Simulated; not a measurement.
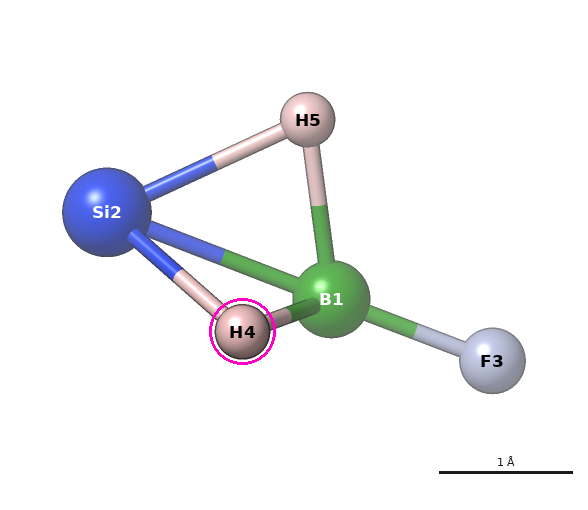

Orthographic view. Atoms fade into the background with distance from the viewer. The computed structure is the end point of a PBE0-D4/def2-TZVP optimisation. No frequency run is at hand to confirm it as a minimum.

### Name the neighbours of the circled atom.

The circled atom is H4; it is bonded to B1, Si2.

### Which two atoms are farthest apart in space?

Si2 and F3, 3.14 Å.

### Which atom is nearest the viewer?

H4, 0.9 Å in front of the mean position.

Time and hardware: the PBE0-D4/def2-TZVP run behind this (5 atoms in its input) took 2.9 s on 2 threads of AMD EPYC 9R45. The host was shared, so the time is rough. The program was a development build.
